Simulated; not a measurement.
# CHBSi: what the fields show

| atom | x (Å) | y (Å) | z (Å) |
| --- | --- | --- | --- |
| C | 0.0000 | 0.0000 | -0.5638 |
| B | 0.0000 | 0.0000 | 0.8185 |
| Si | 0.0000 | 0.0000 | -2.2674 |
| H | 0.0000 | 0.0000 | 2.0128 |

Geometry: PBE-D3(BJ)/def2-SVP.

All numbers below come from isolated molecule in a Gaussian basis; Kohn-Sham density functional theory, functional PBE0.

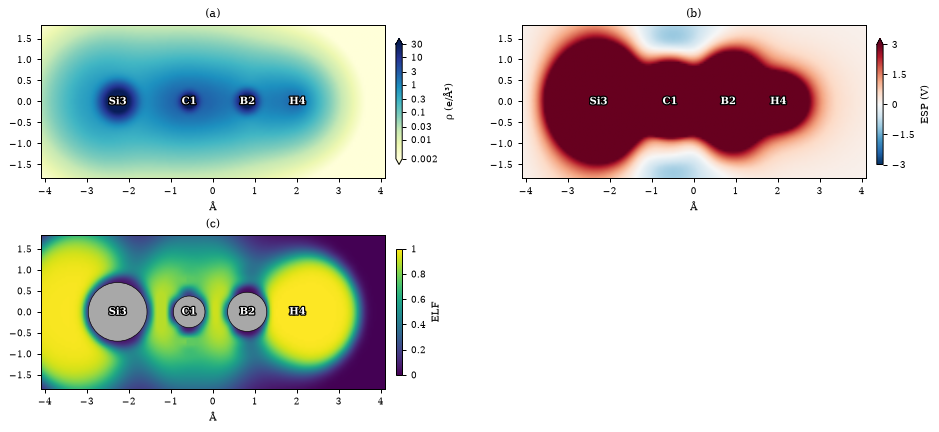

Figure 1. (a) electron density; (b) molecular electrostatic potential; (c) electron localisation function on a plane that holds the molecular axis. Grey discs cover the atomic cores in the ELF map.

What do the fields say about this system?

Atoms in the plane: C, B, Si and H. C–B (1.38 Å): ρ at the midpoint is about 1.9 e/Å³; the ELF peaks at about 0.95 between the atoms: a covalent bond. C–Si (1.70 Å): the density is about 1.2 e/Å³ at the midpoint; the ELF peaks at about 0.90 between the atoms: a covalent bond. B–H (1.19 Å): ρ is about 1.3 e/Å³ halfway; the ELF climbs to about 1 towards the hydrogen, as it does in any bond to H; an ordinary covalent bond to hydrogen. The ELF also peaks beside Si3, away from the bonds: lone-pair regions. In this plane, outside the dense part of the molecule, the potential is most negative (−1.1 V) near C1.

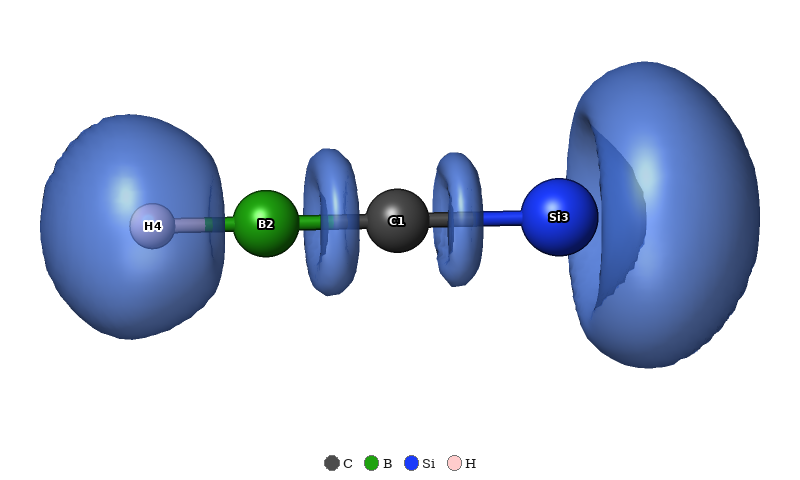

Figure 2. Isosurface of the electron localisation function at 0.85 (blue), seen from one side. Only the valence region is drawn (cores and ρ < 0.01 e/Å³ removed).

Where are the electrons localised?

At this value the surface marks out one region between bonded B–C atoms (shared pairs), one region between bonded C–Si atoms (shared pairs), one region around a hydrogen nucleus and one lobe on Si, pointing away from the bonds (lone pairs).

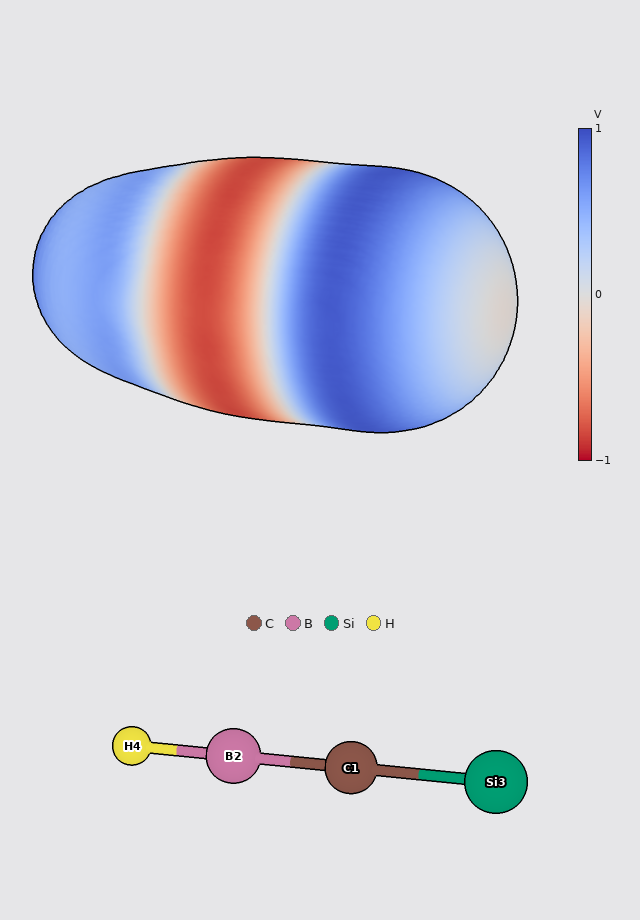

Figure 3. The molecular electrostatic potential painted on the density surface at 0.002 e/bohr³, seen at a tilt; red is negative and blue positive. The bare structure is drawn below in the same view.

Describe the electrostatic potential map.

The most negative region (about −0.9 V) lies over C1, the most positive (about +0.9 V) over Si3.

The run behind this (4 atoms in its input) took 3.3 s of wall time on one thread of AMD EPYC 7R43 (Zen 3). Command: `dft run input.yaml --threads 1 --pin off --max-ram 2610MiB --events-out events.jsonl --progress --plain --runs-dir runs`. The host was shared with other jobs. The program was a development build.
